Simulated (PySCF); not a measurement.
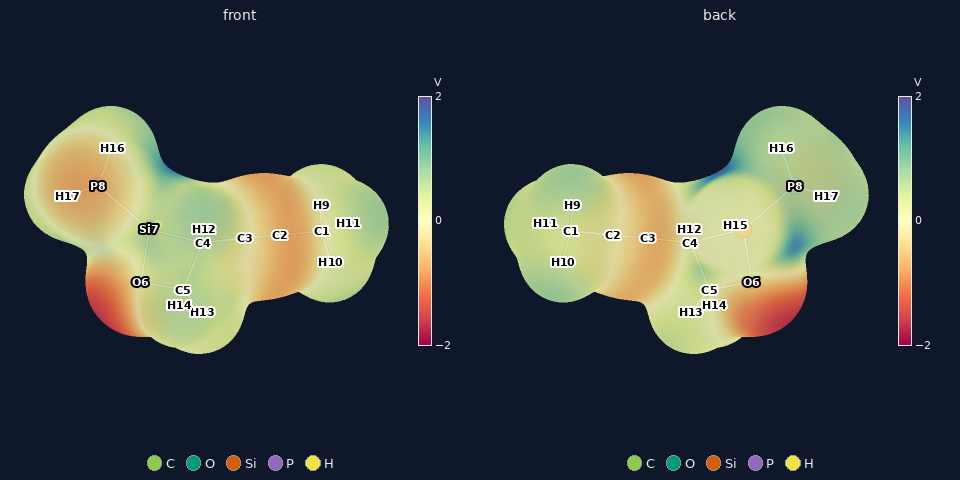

*C$_{5}$H$_{9}$OPSi. The molecular electrostatic potential painted on the density surface at 0.002 e/bohr³, seen from the front and from behind; red is negative and blue positive.*

Geometry: GFN2-xTB.

The calculation used PBE0/pcSseg-1, SCF density, gas phase, non-relativistic in PySCF.

Input

```
{"job": {"kind": "nmr", "xc": "PBE0", "basis": "pcSseg-1"}, "charge": 0, "multiplicity": 1}
C      3.543446    -0.550114     0.076050
C      2.103963    -0.546431    -0.077088
C      0.911002    -0.569111    -0.205683
C     -0.512050    -0.537858    -0.369924
C     -1.016667     0.362341    -1.504522
O     -1.929006     1.202046    -0.798507
Si    -1.550952     0.665472     0.720359
P     -3.362881    -0.126065     1.761349
H      3.811255    -0.309232     1.104860
H      3.989985     0.190755    -0.587149
H      3.944421    -1.532875    -0.172306
H     -0.911505    -1.550034    -0.444137
H     -0.224172     0.975646    -1.935926
H     -1.549545    -0.160680    -2.298737
H     -0.715976     1.646990     1.425355
H     -2.718198    -0.284290     2.974669
H     -3.820119     1.135471     2.094543
```

Launched as:

```sh
OMP_NUM_THREADS=1 python probes_run.py task.json out
```

Question: Where is the surface potential most negative and most positive?

Answer: The most negative region (about −1.6 V) lies over O6, the most positive (about +1.6 V) over Si7. O6 is a likely acceptor of a hydrogen bond.

Run time: the PBE0/pcSseg-1 NMR shielding run behind this (17 atoms in its input) took 80 s on one thread of Arm Neoverse N1, with a peak memory of 0.91 GiB. The host was shared with other jobs.
